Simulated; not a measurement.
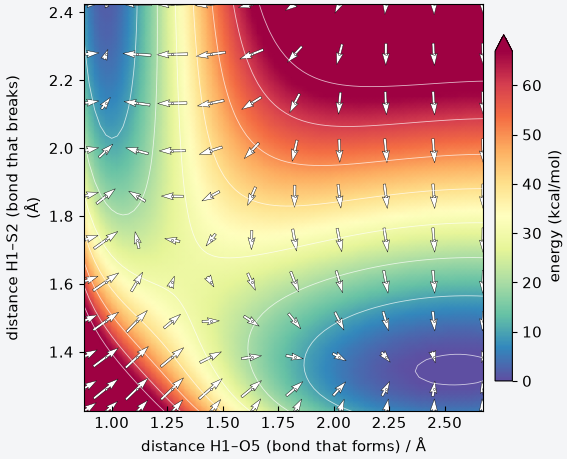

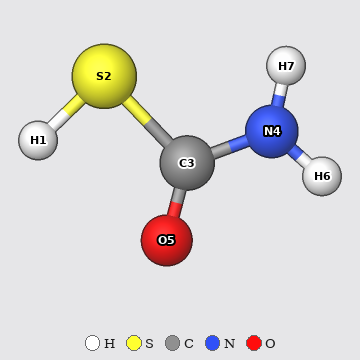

Energy landscape of the reacting system CH3NOS (one molecule; an intramolecular 1,3-shift). The first coordinate is: distance H1–O5 (bond that forms); the second: distance H1–S2 (bond that breaks). Relaxed at each point: all other coordinates. Grid: 11 × 11 points. Points are written as (first, second). Energies: kcal/mol, counted from the lowest grid point. The reference is spin-restricted, so regions where a bond is pulled apart into radicals lie too high. Computed with RKS CAM-B3LYP-D4/def2-SVP.

The picture shows a smooth colour map with a few white contour lines, dots at the grid points, arrows along the force (downhill), their lengths compressed, one colour for all values above the top of the scale. Between grid points the surface is interpolated. The second picture is the structure at the lowest point.

> Where are the wells?

The lowest grid point is at (2.451 Å, 1.384 Å). The highest grid point, (0.873 Å, 1.224 Å), lies 165 kcal/mol above the lowest. On the interpolated surface the lowest path from the side where the first distance is long, about (2.55 Å, 1.34 Å), to the side where the second distance is long, (0.974 Å, 2.424 Å), has its top at about (1.35 Å, 1.63 Å), about 29 kcal/mol above the start and 27 kcal/mol above the end.

The input of one point:

```yaml
crystal:
  periodic: [false, false, false]
  atoms:
    - { symbol: H, position_ang: [-0.36615, -2.296971, -0.46111] }
    - { symbol: S, position_ang: [0.740245, -1.468001, -0.52557] }
    - { symbol: C, position_ang: [-0.303675, -0.122136, 0.042667] }
    - { symbol: "N", position_ang: [0.324532, 1.068455, 0.177824] }
    - { symbol: O, position_ang: [-1.475008, -0.24458, 0.290907] }
    - { symbol: H, position_ang: [-0.224799, 1.856757, 0.496456] }
    - { symbol: H, position_ang: [1.304857, 1.206474, -0.021272] }
basis:
  gaussian: { orbitals: def2-SVP }
hamiltonian:
  xc: { name: CAM-B3LYP }
  dispersion: d4
output:
  forces: true
relax:
  f_tol: 0.02
  max_steps: 50
  escape_saddle: false
  constraints: [{ distance: [0, 4] }, { distance: [0, 1] }]
scf:
  lower_state_search: "off"
```

Each point was launched as `dft run input.yaml --threads 1 --pin off --max-ram 2560MiB --backend cpu --events-out ev --progress --plain --runs-dir out`. The whole map (121 points run) took 20 min on 1 thread of Arm Neoverse V2, with other jobs on the host.
